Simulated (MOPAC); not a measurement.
## Run report: C3H6NSi (charge −1), frequency calculation (part 1 of 3)

- system: C3H6NSi, charge −1
- method: PM6, closed shell (MOPAC 23.2.5)

The geometry was optimised with PM6.

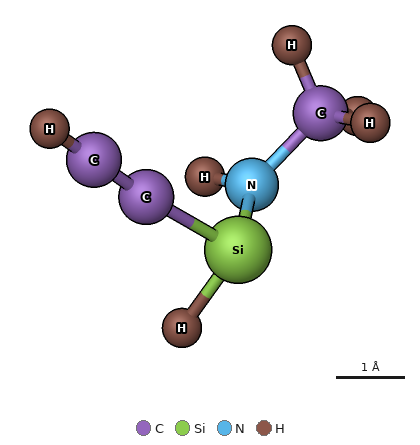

Figure 1. The input geometry (ball-and-stick view, seen at a tilt).

Input (input.mop)
```
PM6 ISOTOPE THERMO FORCE CHARGE=-1 THREADS=1 AUX(PRECISION=6)
C3H6NSi frequencies
C#C[SiH-]NC
C      0.000000 1     0.000000 1     0.000000 1
C      1.212687 1     0.000000 1     0.000000 1
Si     3.081151 1     0.220672 1     0.000000 1
N      3.714744 1    -0.209928 1    -1.646580 1
C      3.922194 1     0.853063 1    -2.647502 1
H     -1.025063 1    -0.000769 1     0.004432 1
H      3.408928 1    -1.072056 1     0.746485 1
H      3.657450 1    -1.117994 1    -2.080151 1
H      3.121363 1     0.889401 1    -3.404313 1
H      3.955037 1     1.841188 1    -2.145489 1
H      4.884063 1     0.714279 1    -3.168451 1
```

Launched with:
```bash
mopac input.mop
```

Output
```
MOPAC v23.2.5
PM6 CALCULATION RESULTS

 *  PM6        - The PM6 Hamiltonian to be used
 *
 *
 *
 *                 CHARGE ON SYSTEM = -1
 *
 *
 *
 *  FORCE      - FORCE CALCULATION SPECIFIED
 *  THREADS=1  - MULTI-THREADING NOT USED
 *  AUX        - OUTPUT AUXILIARY INFORMATION
 *  ISOTOPE    - SAVE THE FORCE MATRIX FOR USE LATER
 *  THERMO     - THERMODYNAMIC QUANTITIES TO BE CALCULATED
PM6 ISOTOPE THERMO FORCE CHARGE=-1 THREADS=1 AUX(PRECISION=6)
 C3H6NSi frequencies
 C#C[SiH-]NC
   ATOM   CHEMICAL          X               Y               Z
  NUMBER   SYMBOL      (ANGSTROMS)     (ANGSTROMS)     (ANGSTROMS)

     1       C          0.00000000  *   0.00000000  *   0.00000000  *
     2       C          1.21268700  *   0.00000000  *   0.00000000  *
     3      Si          3.08115100  *   0.22067200  *   0.00000000  *
     4       N          3.71474400  *  -0.20992800  *  -1.64658000  *
     5       C          3.92219400  *   0.85306300  *  -2.64750200  *
     6       H         -1.02506300  *  -0.00076900  *   0.00443200  *
     7       H          3.40892800  *  -1.07205600  *   0.74648500  *
     8       H          3.65745000  *  -1.11799400  *  -2.08015100  *
     9       H          3.12136300  *   0.88940100  *  -3.40431300  *
    10       H          3.95503700  *   1.84118800  *  -2.14548900  *
    11       H          4.88406300  *   0.71427900  *  -3.16845100  *

          CARTESIAN COORDINATES

    NO.       ATOM           X           Y           Z

     1         C          0.0000      0.0000      0.0000
     2         C          1.2127      0.0000      0.0000
     3        Si          3.0812      0.2207      0.0000
     4         N          3.7147     -0.2099     -1.6466
     5         C          3.9222      0.8531     -2.6475
     6         H         -1.0251     -0.0008      0.0044
     7         H          3.4089     -1.0721      0.7465
     8         H          3.6574     -1.1180     -2.0802
     9         H          3.1214      0.8894     -3.4043
    10         H          3.9550      1.8412     -2.1455
    11         H          4.8841      0.7143     -3.1685

           Empirical Formula: C3 H6 N Si  =    11 atoms

      MOLECULAR POINT GROUP   :   C1

      RHF CALCULATION, NO. OF DOUBLY OCCUPIED LEVELS = 14

          HEAT OF FORMATION =      39.574336 KCALS/MOLE

          CARTESIAN COORDINATE DERIVATIVES

   NUMBER  ATOM         X            Y            Z

     1       C     -0.059254    -0.119081    -0.624140
     2       C      0.117646    -0.185472     1.154530
     3      Si      0.017928    -0.330114    -0.593815
     4       N      0.158792     0.398019     0.156887
     5       C     -0.227914    -0.084787     0.321669
     6       H      0.021158     0.192267    -0.076996
     7       H     -0.022426     0.145426     0.104957
     8       H     -0.173691    -0.035442    -0.055990
     9       H      0.205643    -0.042201    -0.225785
    10       H      0.051582     0.034782    -0.005653
    11       H     -0.089464     0.026602    -0.155664

 DIPOLE           X         Y         Z       TOTAL
 POINT-CHG.   -11.456    -0.098     1.059    11.505
 HYBRID        -1.690    -1.894    -1.934     3.191
 SUM          -13.146    -1.992    -0.874    13.325

          GRADIENT NORM =   1.69223

                              **** WARNING ****

           GRADIENT IS VERY LARGE FOR A THERMO CALCULATION
           RESULTS ARE LIKELY TO BE INACCURATE IF THERE ARE
           ANY LOW-LYING VIBRATIONS (LESS THAN ABOUT 400CM-1)
           GRADIENT NORM SHOULD BE LESS THAN ABOUT 1.0 FOR THERMO
           TO GIVE ACCURATE RESULTS

          MOLECULAR WEIGHT =   84.17

          ROTATIONAL CONSTANTS IN CM(-1)

          A =    0.27379676   B =    0.07018991   C =    0.06047110

           PRINCIPAL MOMENTS OF INERTIA IN UNITS OF 10**(-40)*GRAM-CM**2

          A =      102.2392   B =      398.8144   C =      462.9112

          ORIENTATION OF MOLECULE IN FORCE CALCULATION

    NO.       ATOM         X         Y         Z

     1          C      -2.5945   -0.1754    0.7721
     2          C      -1.3818   -0.1754    0.7721
     3         Si       0.4866    0.0452    0.7721
     4          N       1.1202   -0.3854   -0.8745
     5          C       1.3277    0.6776   -1.8754
     6          H      -3.6196   -0.1762    0.7765
     7          H       0.8144   -1.2475    1.5186
     8          H       1.0629   -1.2934   -1.3081
     9          H       0.5269    0.7140   -2.6322
    10          H       1.3605    1.6657   -1.3734
    11          H       2.2896    0.5388   -2.3964

    FIRST DERIVATIVES WILL BE USED IN THE CALCULATION OF SECOND DERIVATIVES

          ESTIMATED TIME TO COMPLETE CALCULATION =        0.26 SECONDS

    FOR POINT-GROUP C1   THERE ARE   1 UNIQUE SYMMETRY FUNCTIONS.

 STEP:   1 TIME =     0.00 SECS, INTEGRAL =      0.00 TIME LEFT: 172799.99
 STEP:   2 TIME =     0.00 SECS, INTEGRAL =      0.01 TIME LEFT: 172799.99
 STEP:   3 TIME =     0.01 SECS, INTEGRAL =      0.02 TIME LEFT: 172799.98
 STEP:   4 TIME =     0.00 SECS, INTEGRAL =      0.02 TIME LEFT: 172799.98
 STEP:   5 TIME =     0.01 SECS, INTEGRAL =      0.03 TIME LEFT: 172799.97
 STEP:   6 TIME =     0.00 SECS, INTEGRAL =      0.03 TIME LEFT: 172799.96
 STEP:   7 TIME =     0.01 SECS, INTEGRAL =      0.04 TIME LEFT: 172799.96
 STEP:   8 TIME =     0.00 SECS, INTEGRAL =      0.04 TIME LEFT: 172799.95
 STEP:   9 TIME =     0.01 SECS, INTEGRAL =      0.05 TIME LEFT: 172799.95
 STEP:  10 TIME =     0.00 SECS, INTEGRAL =      0.05 TIME LEFT: 172799.94
 STEP:  11 TIME =     0.01 SECS, INTEGRAL =      0.06 TIME LEFT: 172799.93
 STEP:  12 TIME =     0.00 SECS, INTEGRAL =      0.07 TIME LEFT: 172799.93
 STEP:  13 TIME =     0.01 SECS, INTEGRAL =      0.07 TIME LEFT: 172799.92
 STEP:  14 TIME =     0.00 SECS, INTEGRAL =      0.08 TIME LEFT: 172799.92
 STEP:  15 TIME =     0.01 SECS, INTEGRAL =      0.09 TIME LEFT: 172799.91
 STEP:  16 TIME =     0.01 SECS, INTEGRAL =      0.09 TIME LEFT: 172799.90
 STEP:  17 TIME =     0.00 SECS, INTEGRAL =      0.10 TIME LEFT: 172799.90
 STEP:  18 TIME =     0.00 SECS, INTEGRAL =      0.10 TIME LEFT: 172799.89
 STEP:  19 TIME =     0.01 SECS, INTEGRAL =      0.11 TIME LEFT: 172799.89
 STEP:  20 TIME =     0.00 SECS, INTEGRAL =      0.11 TIME LEFT: 172799.88
 STEP:  21 TIME =     0.01 SECS, INTEGRAL =      0.12 TIME LEFT: 172799.88
 STEP:  22 TIME =     0.01 SECS, INTEGRAL =      0.13 TIME LEFT: 172799.87
 STEP:  23 TIME =     0.00 SECS, INTEGRAL =      0.13 TIME LEFT: 172799.86
 STEP:  24 TIME =     0.01 SECS, INTEGRAL =      0.14 TIME LEFT: 172799.86
 STEP:  25 TIME =     0.00 SECS, INTEGRAL =      0.14 TIME LEFT: 172799.85
 STEP:  26 TIME =     0.01 SECS, INTEGRAL =      0.15 TIME LEFT: 172799.84
 STEP:  27 TIME =     0.00 SECS, INTEGRAL =      0.16 TIME LEFT: 172799.84
 STEP:  28 TIME =     0.00 SECS, INTEGRAL =      0.16 TIME LEFT: 172799.84
 STEP:  29 TIME =     0.01 SECS, INTEGRAL =      0.17 TIME LEFT: 172799.83
 STEP:  30 TIME =     0.00 SECS, INTEGRAL =      0.17 TIME LEFT: 172799.82
 STEP:  31 TIME =     0.00 SECS, INTEGRAL =      0.18 TIME LEFT: 172799.82
 STEP:  32 TIME =     0.00 SECS, INTEGRAL =      0.18 TIME LEFT: 172799.82
 STEP:  33 TIME =     0.00 SECS, INTEGRAL =      0.18 TIME LEFT: 172799.81

(To convert to Hartree/Bohr^2, multiply by (10^(-21) x N x a0^2)/(4.184 x 627.51) =  0.0642)

           FORCE MATRIX IN MILLIDYNES/ANGSTROM

                  C  1       C  2      Si  3       N  4       C  5       H  6
 ------------------------------------------------------------------------------
     C    1  13.215993
     C    2   8.748794  12.047583
    Si    3   0.417717   2.677562   6.083286
     N    4   0.060097   0.274137   2.862898  10.677358
     C    5   0.009694   0.029925   0.423380   4.545486  11.461493
     H    6   4.033920   0.604750   0.094302   0.024394   0.003922   4.560377
     H    7   0.034980   0.270165   2.296622   0.256925   0.052998   0.021834
     H    8   0.013091   0.040356   0.452405   4.030062   0.773339   0.005610
     H    9   0.001868   0.006704   0.047119   0.788175   3.297647   0.001282
     H   10   0.005646   0.011581   0.111345   0.738307   3.358204   0.002093
     H   11   0.000852   0.010521   0.034502   0.773359   3.312716   0.001038

                  H  7       H  8       H  9       H 10       H 11
 ------------------------------------------------------------------
     H    7   2.420105
     H    8   0.027220   4.616599
     H    9   0.010610   0.032287   4.140278
     H   10   0.010976   0.082454   0.437420   4.153748
     H   11   0.008139   0.036942   0.458169   0.436133   4.154898

          HEAT OF FORMATION =      39.574336 KCALS/MOLE

          ZERO POINT ENERGY      45.938 KCAL/MOL

           NORMAL COORDINATE ANALYSIS (Total motion = 1 Angstrom)

   Root No.       1         2         3         4         5         6         7         8

                 1 A       2 A       3 A       4 A       5 A       6 A       7 A       8 A

                  66.9      95.2     143.6     235.0     255.4     314.3     472.7     610.7

           1   -0.0205    0.0084   -0.0213   -0.0095   -0.0112   -0.0256    0.0286   -0.1159
           2   -0.0348   -0.0220    0.0158    0.0084   -0.0712   -0.0245   -0.0028   -0.0025
           3    0.0738   -0.0291    0.0474   -0.0117    0.0237   -0.0442    0.0031    0.0036
           4   -0.0205    0.0081   -0.0208   -0.0089   -0.0126   -0.0240    0.0253   -0.0909
           5   -0.0060    0.0051   -0.0101   -0.0220    0.1504    0.0712    0.0173   -0.0104
           6    0.0152    0.0030   -0.0314    0.0350   -0.0610    0.1721   -0.0317   -0.0147
           7   -0.0232    0.0088   -0.0221   -0.0071    0.0183   -0.0069    0.0015    0.0797
           8    0.0182    0.0120   -0.0084   -0.0222   -0.0200   -0.0113   -0.0094    0.0041
           9   -0.0306    0.0123   -0.0153    0.0390    0.0223   -0.0425   -0.0131    0.0293
          10   -0.0297   -0.0279    0.0836   -0.0089    0.0096    0.0421   -0.0950   -0.0048
          11    0.0002   -0.0033    0.0092    0.0807    0.0074   -0.0180    0.0208   -0.0182
          12   -0.0249   -0.0022    0.0189    0.0053    0.0038   -0.0125    0.0155   -0.0421
          13    0.1029    0.0010   -0.0049    0.0323   -0.0060    0.0051    0.0017    0.0082
          14   -0.0004   -0.0039    0.0017   -0.0153   -0.0062    0.0088   -0.0082    0.0103
          15    0.0027    0.0031   -0.0088   -0.0849   -0.0134    0.0054    0.0212   -0.0180
          16   -0.0203    0.0082   -0.0211   -0.0097   -0.0109   -0.0264    0.0295   -0.1173
          17   -0.0583   -0.0448    0.0377    0.0333   -0.2428   -0.0966   -0.0172    0.0233
          18    0.1218   -0.0552    0.1100   -0.0485    0.0866   -0.2035    0.0262    0.0101
          19   -0.0112    0.0065   -0.0306    0.0051   -0.1976   -0.0218    0.0098    0.1591
          20    0.0340    0.0135   -0.0144   -0.1022   -0.1511   -0.0278    0.0113    0.1054
          21   -0.0085    0.0155   -0.0199   -0.1003   -0.1011   -0.0601    0.0137    0.1571
          22   -0.0605   -0.1131    0.1486    0.0319   -0.0550    0.2093    0.5494    0.1587
          23    0.0090    0.0071   -0.0043    0.0451    0.0104   -0.0286   -0.0654   -0.0255
          24   -0.0383   -0.0139    0.0362    0.0651    0.0023   -0.0088    0.1329   -0.0343
          25    0.1481   -0.1040   -0.1147    0.0374    0.0058   -0.0246   -0.0089    0.0042
          26    0.0662    0.1575    0.0522   -0.0618   -0.0445    0.0269    0.0332    0.0374
          27   -0.0419    0.1211    0.1087   -0.0935   -0.0274    0.0375    0.0293   -0.0127
          28    0.1433    0.2363    0.1213    0.0622   -0.0378    0.0156    0.0488    0.0026
          29   -0.0097   -0.0283   -0.0047    0.0256    0.0046   -0.0057   -0.0088   -0.0077
          30    0.0185    0.0349   -0.0052   -0.1780   -0.0354    0.0377    0.0246    0.0197
          31    0.1227   -0.0997   -0.0910    0.0294    0.0063   -0.0143   -0.0136    0.0057
          32   -0.0606   -0.1459   -0.0483   -0.0989    0.0072    0.0347   -0.0543    0.0363
          33    0.0551   -0.1436   -0.1522   -0.0699    0.0045   -0.0342    0.0095   -0.0266

   Root No.       9        10        11        12        13        14        15        16

                 9 A      10 A      11 A      12 A      13 A      14 A      15 A      16 A

                 665.2     731.2     753.3     826.2     851.5    1062.5    1075.7    1240.5

           1    0.0277   -0.0044    0.0261    0.0044    0.0000   -0.0013   -0.0005   -0.0008
           2   -0.0062   -0.0094    0.0037   -0.1134    0.0006    0.0001   -0.0000   -0.0000
           3    0.0004    0.0005    0.0044   -0.0007   -0.1173   -0.0000    0.0002    0.0001
           4    0.0201   -0.0040    0.0161    0.0029    0.0008   -0.0004   -0.0001    0.0007
           5    0.0427    0.0498    0.0063    0.0455    0.0001    0.0001    0.0007   -0.0011
           6    0.0013   -0.0166   -0.0071    0.0010    0.0481    0.0005    0.0003   -0.0019
           7   -0.0324   -0.0151   -0.0421   -0.0025   -0.0013    0.0031    0.0006    0.0032
           8   -0.0410   -0.0210    0.0220    0.0039    0.0012   -0.0042   -0.0029   -0.0008
           9    0.0119   -0.0117    0.0610    0.0030    0.0044   -0.0055   -0.0038   -0.0067
          10    0.0108    0.0017    0.0173    0.0004   -0.0003    0.0134   -0.0241   -0.0284
          11    0.0092    0.0148   -0.0588   -0.0035   -0.0029    0.0253    0.0173   -0.1087
          12   -0.0195    0.0287   -0.0785   -0.0044   -0.0040    0.0120    0.0056    0.1110
          13    0.0085   -0.0045    0.0102    0.0003    0.0009   -0.0298    0.0589    0.0221
          14    0.0214   -0.0098    0.0066    0.0002    0.0002   -0.0324   -0.0253    0.1133
          15   -0.0348    0.0176   -0.0309   -0.0014   -0.0018   -0.0375   -0.0131   -0.1184
          16    0.0278   -0.0055    0.0259    0.0030    0.0035   -0.0015   -0.0006   -0.0004
          17   -0.0307   -0.0137   -0.0279    0.7569   -0.0048   -0.0012   -0.0015    0.0010
          18   -0.0006    0.0137   -0.0167    0.0022    0.7833   -0.0008   -0.0021    0.0009
          19    0.0392    0.6341    0.1106   -0.0367    0.0073   -0.0121    0.0044    0.0159
          20    0.2873    0.0696   -0.0618   -0.0141   -0.0025    0.0112    0.0085   -0.0210
          21    0.5023   -0.1669   -0.1387   -0.0104   -0.0047    0.0245    0.0083   -0.0362
          22   -0.0045   -0.0862    0.1579    0.0066    0.0100   -0.0407   -0.0671   -0.0241
          23    0.0263    0.0149   -0.0546   -0.0042   -0.0036   -0.0435   -0.0185   -0.0990
          24   -0.0581    0.0327   -0.0780   -0.0024   -0.0018    0.1642    0.0890    0.1279
          25    0.0055    0.0026    0.0150    0.0007   -0.0000    0.0741   -0.1367   -0.0751
          26    0.0087   -0.0218    0.0944    0.0057    0.0054    0.2551   -0.0737    0.1144
          27   -0.0309    0.0096   -0.0275   -0.0013   -0.0006   -0.0983    0.1677    0.0357
          28    0.0080    0.0072   -0.0152   -0.0012   -0.0020    0.0211   -0.1420    0.0422
          29    0.0229    0.0030   -0.0531   -0.0038   -0.0033   -0.1388   -0.0634    0.0972
          30   -0.0444   -0.0081    0.0964    0.0071    0.0056    0.2364    0.1142   -0.1252
          31    0.0059   -0.0004    0.0131    0.0004    0.0007    0.0616   -0.0338    0.0850
          32    0.0084   -0.0380    0.1108    0.0079    0.0067    0.0659    0.2836    0.1016
          33   -0.0348    0.0284   -0.0447   -0.0029   -0.0031    0.1033   -0.1995    0.0725

   Root No.      17        18        19        20        21        22        23        24

                17 A      18 A      19 A      20 A      21 A      22 A      23 A      24 A

                1256.5    1265.0    1348.5    1393.5    1662.8    2039.5    2657.2    2660.9

           1    0.0000    0.0004    0.0003    0.0005   -0.2796    0.0006   -0.0000    0.0000
           2    0.0001   -0.0001   -0.0000    0.0001   -0.0012   -0.0001    0.0000    0.0000
           3   -0.0001    0.0000    0.0000    0.0000    0.0005    0.0000   -0.0000    0.0000
           4   -0.0001   -0.0001   -0.0002   -0.0005    0.3511   -0.0010    0.0000   -0.0000
           5   -0.0002    0.0002   -0.0002    0.0009    0.0065   -0.0018   -0.0000    0.0001
           6   -0.0001    0.0001   -0.0002    0.0014   -0.0013    0.0008   -0.0000    0.0001
           7   -0.0002   -0.0009   -0.0003   -0.0023   -0.0183    0.0078   -0.0001    0.0001
           8   -0.0000    0.0006    0.0010   -0.0021   -0.0013   -0.0266   -0.0000    0.0000
           9    0.0002    0.0018    0.0012    0.0028    0.0020    0.0172    0.0003   -0.0005
          10   -0.0040    0.0040    0.0019    0.0116   -0.0001    0.0007   -0.0014   -0.0017
          11    0.0031    0.0126    0.0098   -0.0014   -0.0011   -0.0019    0.0007   -0.0005
          12   -0.0033   -0.0162   -0.0049   -0.0663   -0.0029    0.0001   -0.0011    0.0011
          13   -0.0341   -0.0009    0.0082    0.0016   -0.0002   -0.0003   -0.0358   -0.0327
          14   -0.0007   -0.0451    0.0279    0.0332   -0.0000    0.0004   -0.0172    0.0294
          15   -0.0035   -0.0042   -0.0375    0.0243    0.0004   -0.0002   -0.0278    0.0233
          16    0.0000    0.0004    0.0002    0.0004   -0.3159    0.0014    0.0002   -0.0003
          17   -0.0001    0.0003    0.0006   -0.0016   -0.0055    0.0008    0.0001   -0.0001
          18    0.0006   -0.0002    0.0002   -0.0017   -0.0024   -0.0001    0.0001   -0.0001
          19    0.0002   -0.0009   -0.0009   -0.0035   -0.0192   -0.2223    0.0001    0.0001
          20    0.0017    0.0010   -0.0013    0.0047   -0.0005    0.7858   -0.0007    0.0006
          21    0.0024    0.0026   -0.0038    0.0168   -0.0098   -0.4879   -0.0003    0.0002
          22    0.0002    0.0164    0.0157   -0.0952   -0.0017    0.0015   -0.0002    0.0007
          23    0.0049    0.0292    0.0388   -0.2297   -0.0023   -0.0040   -0.0183    0.0215
          24   -0.0085   -0.0644   -0.0681    0.4670   -0.0023    0.0002   -0.0100    0.0122
          25   -0.0008   -0.1989   -0.1523   -0.0528   -0.0013    0.0005    0.3405    0.0444
          26   -0.2606    0.1583   -0.1956   -0.0865   -0.0013    0.0007   -0.0298    0.0130
          27   -0.0236    0.2209    0.1348    0.0625    0.0010   -0.0003    0.3322    0.0772
          28    0.4024    0.0056   -0.0511    0.0158    0.0001    0.0006   -0.0097   -0.0341
          29   -0.0373    0.0682   -0.1138    0.0734   -0.0008    0.0014    0.2725   -0.3409
          30    0.0410   -0.1936    0.2583   -0.0728    0.0007   -0.0020    0.1135   -0.1510
          31    0.0662    0.1531    0.0710    0.0179    0.0007    0.0004    0.1191    0.3996
          32    0.2598    0.0881   -0.2235   -0.0888   -0.0018   -0.0010   -0.0278   -0.0392
          33    0.0727    0.2585    0.1630    0.0664    0.0019    0.0011   -0.0957   -0.2191

   Root No.      25        26        27

                25 A      26 A      27 A

                2747.2    2834.9    2868.3
```

Cost: the MOPAC run behind this (11 atoms in its input) took 0.22 s of wall time on one thread of Intel Xeon Platinum 8375C (Ice Lake). The host was shared with other jobs.
